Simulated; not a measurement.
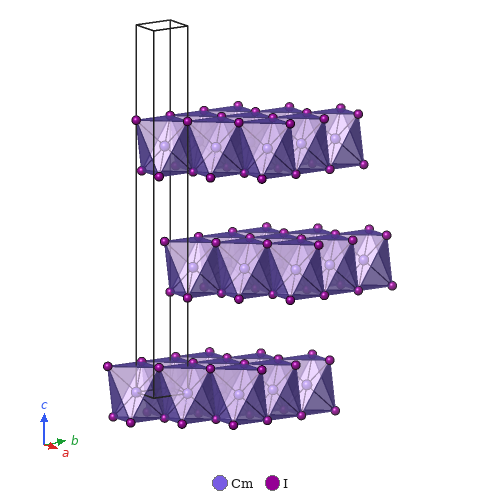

Polyhedra are drawn about Cm (bonds: Cm–I below 3.6 Å); other atoms are plain spheres.

CmI2 (space group R-3m, No. 166). Coordinates: coordinates from a relaxation at fixed volume with the program, DFT PBE+U, scalar-relativistic, plane waves, PAW; the starting structure was generated, so it need not be a known form of this composition.

### What figure surrounds each Cm atom, and what does it share with the other drawn polyhedra?

Cm: CmI6 octahedron, sharing edges with six neighbours.

### What is the connectivity of the polyhedra: isolated, groups, chains, layers or framework?

They form layers of edge-sharing octahedra parallel to (001).

### How far apart are the centres of linked polyhedra?

Centre to centre across a shared edge: 4.10 Å.

Timing: the PBE+U fixed-volume relaxation behind this (3 atoms in its input) took 3.9 min (wall time) on 2 threads (processor not recorded). The program was a development build.
